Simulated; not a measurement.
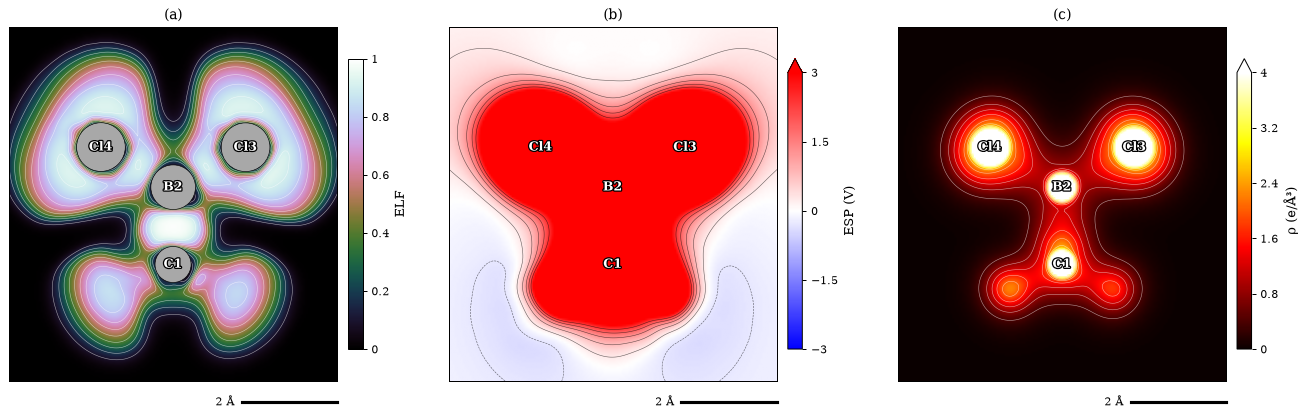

CBCl2F3 (SMILES FC(F)(F)B(Cl)Cl). (a) ELF; (b) electrostatic potential; (c) electron density on the plane of atoms C1, B2 and Cl3. Grey discs cover the atomic cores in the ELF map.

Geometry: PBE0-D4/def2-SVP.

Computed with isolated molecule in a Gaussian basis; Kohn-Sham density functional theory, functional PBE0.

```xyz
7

C     0.3592   -0.4974    0.3984
B    -0.3823    0.6161   -0.5062
Cl   -1.2128    1.9147    0.2771
Cl   -0.3803    0.4350   -2.2257
F    -0.5219   -1.4729    0.6759
F     0.8003   -0.0078    1.5584
F     1.3992   -1.0557   -0.2236
```

Interpret the plot.

- The plane passes through C, B and Cl nuclei.
- C–B (1.61 Å): the density is about 1.5 e/Å³ at the midpoint; the ELF peaks at about 1 between the atoms: a covalent bond.
- B–Cl (1.73 Å): the density is about 1.4 e/Å³ at the midpoint; the ELF peaks at about 0.90 between the atoms (a polar covalent bond).
- The ELF also peaks beside F6, F7, Cl3 and Cl4, away from the bonds: lone-pair regions.
- Outside the dense part of the molecule the potential is most negative (−0.4 V) near F7, which lies off the plane.

Run time: the run behind this (7 atoms in its input) took 5.7 s of wall time on 2 threads of Intel Xeon Platinum 8259CL (Skylake/Cascade Lake). The command was `dft run input.yaml --threads 2 --pin off --max-ram 5220MiB --events-out events.jsonl --progress --plain --runs-dir runs`. The host was shared with other jobs. The program was a development build.
